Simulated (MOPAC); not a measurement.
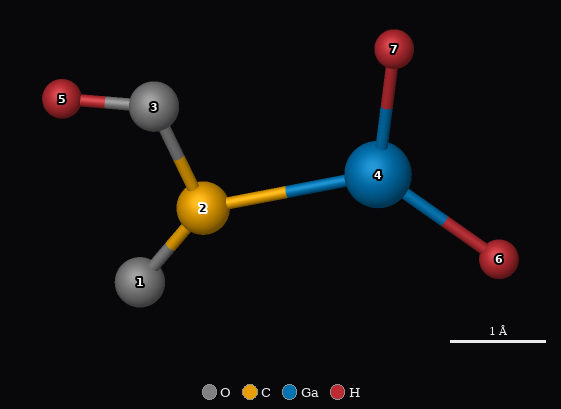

**Figure 1.** The input geometry (ball-and-stick view, seen at a tilt; atoms are numbered from 1 in the order of the input). Sticks mark near contacts. Bond lengths as drawn: C–Ga 1.94 Å, C–O 1.20 to 1.35 Å, Ga–H 1.58 to 1.59 Å and H–O 0.98 Å.

**CH3GaO2: grid calculation (part 1 of 2)**

The run: grid calculation of CH3GaO2, SMILES O=[C](O)[GaH2]. Method and program: PM6-D3H4, closed shell, dispersion D3H4 (MOPAC 23.2.5).

The geometry comes from this level: GFN2-xTB.

## Input file (job.mop)
```
PM6-D3H4 STEP1=0.1 GNORM=1 CHARGE=0 POINT1=4 STEP2=40 POINT2=5 THREADS=1 AUX(PRECISION=6)
grid of CH3GaO2

O     0.000000  0    0.000000  0    0.000000  0   0   0   0
C     1.199319  1    0.000000  0    0.000000  0   1   0   0
O     1.350566  1  123.294120  1    0.000000  0   2   1   0
Ga    1.943000 -1  141.334390  1  179.651770  1   2   1   3
H     0.975687  1  113.694130  1   -0.285030  1   3   2   1
H     1.592148  1  126.788780  1   -2.310600  1   4   2   1
H     1.577442  1  119.845890  1  179.540000 -1   4   6   2
```

Hardware: 1 thread of Arm Neoverse N1, 16 GiB of memory available, shared host.

Run as:
```bash
mopac job.mop
```

## Output
```
MOPAC v23.2.5
PM6-D3H4 CALCULATION RESULTS

 *  PM6-D3H4   - CORRECT DISPERSION AND HYDROGEN BOND TERMS USING THE D3H4 METHOD
 *
 *
 *
 *                 CHARGE ON SYSTEM = 0
 *
 *
 *
 *  STEP1      - FIRST STEP-SIZE IN GRID =   0.10
 *  STEP2      - SECOND STEP-SIZE IN GRID =  40.00
 *  POINT1     - NUMBER OF ROWS IN GRID =  4
 *  POINT2     - NUMBER OF COLUMNS IN GRID =  5
 *  THREADS=1  - MULTI-THREADING NOT USED
 *  GNORM      - EXIT WHEN GRADIENT NORM DROPS BELOW 1.000
 *  AUX        - OUTPUT AUXILIARY INFORMATION
PM6-D3H4 STEP1=0.1 GNORM=1 CHARGE=0 POINT1=4 STEP2=40 POINT2=5 THREADS=1 AUX(PRECISION=6)
 grid of CH3GaO2

  ATOM    CHEMICAL      BOND LENGTH      BOND ANGLE     TWIST ANGLE
 NUMBER    SYMBOL       (ANGSTROMS)      (DEGREES)       (DEGREES)
   (I)                     NA:I           NB:NA:I       NC:NB:NA:I       NA    NB    NC
     1       O          0.00000000       0.0000000       0.0000000        0     0     0
     2       C          1.19931900  *    0.0000000       0.0000000        1     0     0
     3       O          1.35056600  *  123.2941200  *    0.0000000        2     1     0
     4      Ga          1.94300000  +  141.3343900  *  179.6517700  *     2     1     3
     5       H          0.97568700  *  113.6941300  *   -0.2850300  *     3     2     1
     6       H          1.59214800  *  126.7887800  *   -2.3106000  *     4     2     1
     7       H          1.57744200  *  119.8458900  *  179.5400000  +     4     6     2

          CARTESIAN COORDINATES

    NO.       ATOM           X           Y           Z

     1         O          0.0000      0.0000      0.0000
     2         C          1.1993      0.0000      0.0000
     3         O          1.9407      1.1289      0.0000
     4        Ga          2.7164     -1.2139      0.0074
     5         H          1.4091      1.9471     -0.0044
     6         H          2.6649     -2.8041      0.0685
     7         H          4.1091     -0.4750     -0.0445

           Empirical Formula: C H3 O2 Ga  =     7 atoms

      MOLECULAR POINT GROUP   :   Cs

      RHF CALCULATION, NO. OF DOUBLY OCCUPIED LEVELS = 11

          DIAGONAL MATRIX USED AS START HESSIAN

 CYCLE:     1 TIME:   0.008 TIME LEFT:  2.00D  GRAD.:    74.447 HEAT: -74.00178
 CYCLE:     2 TIME:   0.008 TIME LEFT:  2.00D  GRAD.:    38.188 HEAT: -78.80523
 CYCLE:     3 TIME:   0.000 TIME LEFT:  2.00D  GRAD.:    17.316 HEAT: -80.94933
 CYCLE:     4 TIME:   0.000 TIME LEFT:  2.00D  GRAD.:    16.829 HEAT: -81.25873
 CYCLE:     5 TIME:   0.008 TIME LEFT:  2.00D  GRAD.:    13.233 HEAT: -81.66409
 CYCLE:     6 TIME:   0.000 TIME LEFT:  2.00D  GRAD.:    12.027 HEAT: -82.11224
 CYCLE:     7 TIME:   0.008 TIME LEFT:  2.00D  GRAD.:     6.229 HEAT: -82.27157
 CYCLE:     8 TIME:   0.000 TIME LEFT:  2.00D  GRAD.:     2.478 HEAT: -82.31134
 CYCLE:     9 TIME:   0.000 TIME LEFT:  2.00D  GRAD.:     2.110 HEAT: -82.32571
 CYCLE:    10 TIME:   0.008 TIME LEFT:  2.00D  GRAD.:     2.120 HEAT: -82.33692
 CYCLE:    11 TIME:   0.000 TIME LEFT:  2.00D  GRAD.:     1.478 HEAT: -82.34397
 CYCLE:    12 TIME:   0.008 TIME LEFT:  2.00D  GRAD.:     0.711 HEAT: -82.34730

     GRADIENT =  0.71118 IS LESS THAN CUTOFF =  1.00000

 :         1.94300       179.54000           -82.347296         1   19
 RESTART FILE WRITTEN,      TIME LEFT:  2.00D  GRAD.:     5.185 HEAT: -77.19109
 RESTART FILE WRITTEN,      TIME LEFT:  2.00D  GRAD.:     3.691 HEAT: -77.31912
 RESTART FILE WRITTEN,      TIME LEFT:  2.00D  GRAD.:     2.931 HEAT: -77.38128
 RESTART FILE WRITTEN,      TIME LEFT:  2.00D  GRAD.:     3.078 HEAT: -77.43349
 RESTART FILE WRITTEN,      TIME LEFT:  2.00D  GRAD.:     5.245 HEAT: -77.57178
 RESTART FILE WRITTEN,      TIME LEFT:  2.00D  GRAD.:     7.818 HEAT: -77.75003
 RESTART FILE WRITTEN,      TIME LEFT:  2.00D  GRAD.:    10.439 HEAT: -78.10795
 RESTART FILE WRITTEN,      TIME LEFT:  2.00D  GRAD.:    11.543 HEAT: -78.60859
 RESTART FILE WRITTEN,      TIME LEFT:  2.00D  GRAD.:     7.101 HEAT: -79.20185
 RESTART FILE WRITTEN,      TIME LEFT:  2.00D  GRAD.:     5.490 HEAT: -79.56098
 RESTART FILE WRITTEN,      TIME LEFT:  2.00D  GRAD.:     3.316 HEAT: -79.67442
 RESTART FILE WRITTEN,      TIME LEFT:  2.00D  GRAD.:     2.246 HEAT: -79.70654
 RESTART FILE WRITTEN,      TIME LEFT:  2.00D  GRAD.:     2.315 HEAT: -79.72771
 RESTART FILE WRITTEN,      TIME LEFT:  2.00D  GRAD.:     1.433 HEAT: -79.74282
 RESTART FILE WRITTEN,      TIME LEFT:  2.00D  GRAD.:     0.630 HEAT: -79.75120

     GRADIENT =  0.63004 IS LESS THAN CUTOFF =  1.00000

 :         1.94300       219.54000           -79.751192         2   18
 RESTART FILE WRITTEN,      TIME LEFT:  2.00D  GRAD.:    18.046 HEAT: -61.52349
 RESTART FILE WRITTEN,      TIME LEFT:  2.00D  GRAD.:     9.187 HEAT: -64.46245
 RESTART FILE WRITTEN,      TIME LEFT:  2.00D  GRAD.:    13.761 HEAT: -65.36754
 RESTART FILE WRITTEN,      TIME LEFT:  2.00D  GRAD.:     6.920 HEAT: -65.79354
 RESTART FILE WRITTEN,      TIME LEFT:  2.00D  GRAD.:     4.382 HEAT: -66.15054
 RESTART FILE WRITTEN,      TIME LEFT:  2.00D  GRAD.:     4.457 HEAT: -66.21547
 RESTART FILE WRITTEN,      TIME LEFT:  2.00D  GRAD.:     3.117 HEAT: -66.27366
 RESTART FILE WRITTEN,      TIME LEFT:  2.00D  GRAD.:     1.767 HEAT: -66.30773
 RESTART FILE WRITTEN,      TIME LEFT:  2.00D  GRAD.:     1.046 HEAT: -66.32103
 RESTART FILE WRITTEN,      TIME LEFT:  2.00D  GRAD.:     0.930 HEAT: -66.32639

     GRADIENT =  0.92968 IS LESS THAN CUTOFF =  1.00000

 :         1.94300       259.54000           -66.326376         3   17
 RESTART FILE WRITTEN,      TIME LEFT:  2.00D  GRAD.:    38.243 HEAT: -56.34943
 RESTART FILE WRITTEN,      TIME LEFT:  2.00D  GRAD.:    29.805 HEAT: -65.13019
 RESTART FILE WRITTEN,      TIME LEFT:  2.00D  GRAD.:    17.300 HEAT: -68.73964
 RESTART FILE WRITTEN,      TIME LEFT:  2.00D  GRAD.:     8.983 HEAT: -70.92866
 RESTART FILE WRITTEN,      TIME LEFT:  2.00D  GRAD.:     6.087 HEAT: -71.34156
 RESTART FILE WRITTEN,      TIME LEFT:  2.00D  GRAD.:     3.203 HEAT: -71.42849
 RESTART FILE WRITTEN,      TIME LEFT:  2.00D  GRAD.:     2.104 HEAT: -71.45734
 RESTART FILE WRITTEN,      TIME LEFT:  2.00D  GRAD.:     2.156 HEAT: -71.49429
 RESTART FILE WRITTEN,      TIME LEFT:  2.00D  GRAD.:     1.970 HEAT: -71.51741
 RESTART FILE WRITTEN,      TIME LEFT:  2.00D  GRAD.:     0.711 HEAT: -71.52921

     GRADIENT =  0.71120 IS LESS THAN CUTOFF =  1.00000

 :         1.94300       299.54000           -71.529197         4   16
 RESTART FILE WRITTEN,      TIME LEFT:  2.00D  GRAD.:    12.372 HEAT: -81.17949
 RESTART FILE WRITTEN,      TIME LEFT:  2.00D  GRAD.:    10.083 HEAT: -82.37148
 RESTART FILE WRITTEN,      TIME LEFT:  2.00D  GRAD.:     3.737 HEAT: -82.70136
 RESTART FILE WRITTEN,      TIME LEFT:  2.00D  GRAD.:     1.139 HEAT: -82.75875
 RESTART FILE WRITTEN,      TIME LEFT:  2.00D  GRAD.:     0.528 HEAT: -82.77346

     GRADIENT =  0.52784 IS LESS THAN CUTOFF =  1.00000

 :         1.94300       339.54000           -82.773443         5   15
 RESTART FILE WRITTEN,      TIME LEFT:  2.00D  GRAD.:     9.145 HEAT: -81.37816
 RESTART FILE WRITTEN,      TIME LEFT:  2.00D  GRAD.:     1.776 HEAT: -81.50777
 RESTART FILE WRITTEN,      TIME LEFT:  2.00D  GRAD.:     0.477 HEAT: -81.51399

     GRADIENT =  0.47656 IS LESS THAN CUTOFF =  1.00000

 :         2.04300       339.54000           -81.513983         6   14
 RESTART FILE WRITTEN,      TIME LEFT:  2.00D  GRAD.:    11.053 HEAT: -70.03581
 RESTART FILE WRITTEN,      TIME LEFT:  2.00D  GRAD.:     3.290 HEAT: -71.31480
 RESTART FILE WRITTEN,      TIME LEFT:  2.00D  GRAD.:     2.381 HEAT: -71.47718
 RESTART FILE WRITTEN,      TIME LEFT:  2.00D  GRAD.:     1.045 HEAT: -71.49880
 RESTART FILE WRITTEN,      TIME LEFT:  2.00D  GRAD.:     0.356 HEAT: -71.50378

     GRADIENT =  0.35629 IS LESS THAN CUTOFF =  1.00000

 :         2.04300       299.54000           -71.503765         7   13
 RESTART FILE WRITTEN,      TIME LEFT:  2.00D  GRAD.:    35.574 HEAT: -54.04975
 RESTART FILE WRITTEN,      TIME LEFT:  2.00D  GRAD.:    17.441 HEAT: -64.25189
 RESTART FILE WRITTEN,      TIME LEFT:  2.00D  GRAD.:    12.139 HEAT: -66.50986
 RESTART FILE WRITTEN,      TIME LEFT:  2.00D  GRAD.:     4.782 HEAT: -67.38940
 RESTART FILE WRITTEN,      TIME LEFT:  2.00D  GRAD.:     2.419 HEAT: -67.46204
 RESTART FILE WRITTEN,      TIME LEFT:  2.00D  GRAD.:     0.797 HEAT: -67.48572

     GRADIENT =  0.79680 IS LESS THAN CUTOFF =  1.00000

 :         2.04300       259.54000           -67.485703         8   12
 RESTART FILE WRITTEN,      TIME LEFT:  2.00D  GRAD.:    19.389 HEAT: -72.28315
 RESTART FILE WRITTEN,      TIME LEFT:  2.00D  GRAD.:    16.698 HEAT: -77.03674
 RESTART FILE WRITTEN,      TIME LEFT:  2.00D  GRAD.:     5.520 HEAT: -78.38430
 RESTART FILE WRITTEN,      TIME LEFT:  2.00D  GRAD.:     1.170 HEAT: -78.52727
 RESTART FILE WRITTEN,      TIME LEFT:  2.00D  GRAD.:     0.472 HEAT: -78.53302

     GRADIENT =  0.47152 IS LESS THAN CUTOFF =  1.00000

 :         2.04300       219.54000           -78.533020         9   11
 RESTART FILE WRITTEN,      TIME LEFT:  2.00D  GRAD.:     7.158 HEAT: -82.56543
 RESTART FILE WRITTEN,      TIME LEFT:  2.00D  GRAD.:     1.416 HEAT: -82.99171
 RESTART FILE WRITTEN,      TIME LEFT:  2.00D  GRAD.:     0.385 HEAT: -83.00261

     GRADIENT =  0.38496 IS LESS THAN CUTOFF =  1.00000

 :         2.04300       179.54000           -83.002602        10   10
 RESTART FILE WRITTEN,      TIME LEFT:  2.00D  GRAD.:     8.076 HEAT: -78.08601
 RESTART FILE WRITTEN,      TIME LEFT:  2.00D  GRAD.:     1.130 HEAT: -78.19930
 RESTART FILE WRITTEN,      TIME LEFT:  2.00D  GRAD.:     0.307 HEAT: -78.20345

     GRADIENT =  0.30680 IS LESS THAN CUTOFF =  1.00000

 :         2.14300       179.54000           -78.203449        11    9
 RESTART FILE WRITTEN,      TIME LEFT:  2.00D  GRAD.:     6.552 HEAT: -73.63037
 RESTART FILE WRITTEN,      TIME LEFT:  2.00D  GRAD.:     1.355 HEAT: -73.98885
 RESTART FILE WRITTEN,      TIME LEFT:  2.00D  GRAD.:     0.310 HEAT: -73.98808

     GRADIENT =  0.31012 IS LESS THAN CUTOFF =  1.00000

 :         2.14300       219.54000           -73.988085        12    8
 RESTART FILE WRITTEN,      TIME LEFT:  2.00D  GRAD.:    17.178 HEAT: -59.53002
 RESTART FILE WRITTEN,      TIME LEFT:  2.00D  GRAD.:    12.504 HEAT: -63.64885
 RESTART FILE WRITTEN,      TIME LEFT:  2.00D  GRAD.:    10.641 HEAT: -64.42122
 RESTART FILE WRITTEN,      TIME LEFT:  2.00D  GRAD.:     2.248 HEAT: -64.99521
 RESTART FILE WRITTEN,      TIME LEFT:  2.00D  GRAD.:     0.314 HEAT: -65.02150

     GRADIENT =  0.31379 IS LESS THAN CUTOFF =  1.00000

 :         2.14300       259.54000           -65.021450        13    7
 RESTART FILE WRITTEN,      TIME LEFT:  2.00D  GRAD.:    24.890 HEAT: -60.69252
 RESTART FILE WRITTEN,      TIME LEFT:  2.00D  GRAD.:    25.357 HEAT: -64.88826
 RESTART FILE WRITTEN,      TIME LEFT:  2.00D  GRAD.:     8.324 HEAT: -67.38607
 RESTART FILE WRITTEN,      TIME LEFT:  2.00D  GRAD.:     3.120 HEAT: -67.99327
 RESTART FILE WRITTEN,      TIME LEFT:  2.00D  GRAD.:     0.840 HEAT: -68.08458

     GRADIENT =  0.84018 IS LESS THAN CUTOFF =  1.00000

 :         2.14300       299.54000           -68.084591        14    6
 RESTART FILE WRITTEN,      TIME LEFT:  2.00D  GRAD.:    12.591 HEAT: -74.50494
 RESTART FILE WRITTEN,      TIME LEFT:  2.00D  GRAD.:    10.019 HEAT: -76.25871
 RESTART FILE WRITTEN,      TIME LEFT:  2.00D  GRAD.:     2.085 HEAT: -76.79636
 RESTART FILE WRITTEN,      TIME LEFT:  2.00D  GRAD.:     0.910 HEAT: -76.82746

     GRADIENT =  0.91000 IS LESS THAN CUTOFF =  1.00000

 :         2.14300       339.54000           -76.827440        15    5
 RESTART FILE WRITTEN,      TIME LEFT:  2.00D  GRAD.:     7.416 HEAT: -69.84979
 RESTART FILE WRITTEN,      TIME LEFT:  2.00D  GRAD.:     0.924 HEAT: -69.95364

     GRADIENT =  0.92390 IS LESS THAN CUTOFF =  1.00000

 :         2.24300       339.54000           -69.953655        16    4
 RESTART FILE WRITTEN,      TIME LEFT:  2.00D  GRAD.:    10.244 HEAT: -60.57646
 RESTART FILE WRITTEN,      TIME LEFT:  2.00D  GRAD.:     3.891 HEAT: -62.17063
 RESTART FILE WRITTEN,      TIME LEFT:  2.00D  GRAD.:     2.466 HEAT: -62.38178
 RESTART FILE WRITTEN,      TIME LEFT:  2.00D  GRAD.:     0.560 HEAT: -62.41367

     GRADIENT =  0.56015 IS LESS THAN CUTOFF =  1.00000

 :         2.24300       299.54000           -62.413518        17    3
 RESTART FILE WRITTEN,      TIME LEFT:  2.00D  GRAD.:    25.794 HEAT: -52.92044
 RESTART FILE WRITTEN,      TIME LEFT:  2.00D  GRAD.:    14.493 HEAT: -58.81502
 RESTART FILE WRITTEN,      TIME LEFT:  2.00D  GRAD.:     5.269 HEAT: -59.82459
 RESTART FILE WRITTEN,      TIME LEFT:  2.00D  GRAD.:     1.253 HEAT: -60.07187
 RESTART FILE WRITTEN,      TIME LEFT:  2.00D  GRAD.:     0.854 HEAT: -60.08240

     GRADIENT =  0.85368 IS LESS THAN CUTOFF =  1.00000

 :         2.24300       259.54000           -60.082399        18    2
 RESTART FILE WRITTEN,      TIME LEFT:  2.00D  GRAD.:    16.104 HEAT: -62.63060
 RESTART FILE WRITTEN,      TIME LEFT:  2.00D  GRAD.:    13.673 HEAT: -63.79231
 RESTART FILE WRITTEN,      TIME LEFT:  2.00D  GRAD.:     9.449 HEAT: -65.59913
 RESTART FILE WRITTEN,      TIME LEFT:  2.00D  GRAD.:     3.343 HEAT: -67.21495
 RESTART FILE WRITTEN,      TIME LEFT:  2.00D  GRAD.:     1.430 HEAT: -67.28452
 RESTART FILE WRITTEN,      TIME LEFT:  2.00D  GRAD.:     0.296 HEAT: -67.29370

     GRADIENT =  0.29641 IS LESS THAN CUTOFF =  1.00000

 :         2.24300       219.54000           -67.293689        19    1
 RESTART FILE WRITTEN,      TIME LEFT:  2.00D  GRAD.:     5.493 HEAT: -70.89908
 RESTART FILE WRITTEN,      TIME LEFT:  2.00D  GRAD.:     1.941 HEAT: -71.16448
 RESTART FILE WRITTEN,      TIME LEFT:  2.00D  GRAD.:     0.882 HEAT: -71.19375

     GRADIENT =  0.88184 IS LESS THAN CUTOFF =  1.00000

 :         2.24300       179.54000           -71.193521        20    0

       FIRST VARIABLE   SECOND VARIABLE FUNCTION
 :         1.94300       179.54000      -82.347296
 PM6-D3H4 STEP1=0.1 GNORM=1 CHARGE=0 POINT1=4 STEP2=40 POINT2=5 THREADS=1 AUX(PRECISION=6)
 grid of CH3GaO2

  O     0.00000000 +0    0.0000000 +0    0.0000000 +0     0     0     0
  C     1.20497551 +1    0.0000000 +0    0.0000000 +0     1     0     0
  O     1.37444259 +1  119.4801540 +1    0.0000000 +0     2     1     0
 Ga     1.94300000 -1  131.7257005 +1  179.5734455 +1     2     1     3
  H     0.99689643 +1  114.3771509 +1    0.1261089 +1     3     2     1
  H     1.49206292 +1  113.6350748 +1   -4.0164093 +1     4     2     1
  H     1.49100686 +1  130.6647215 +1  179.5400000 -1     4     6     2

       FIRST VARIABLE   SECOND VARIABLE FUNCTION
 :         1.94300       219.54000      -79.751192
 PM6-D3H4 STEP1=0.1 GNORM=1 CHARGE=0 POINT1=4 STEP2=40 POINT2=5 THREADS=1 AUX(PRECISION=6)
 grid of CH3GaO2
```

Cost: the MOPAC run behind this (7 atoms in its input) took 0.44 s on one thread of Arm Neoverse N1. The machine was shared, so the time is rough.
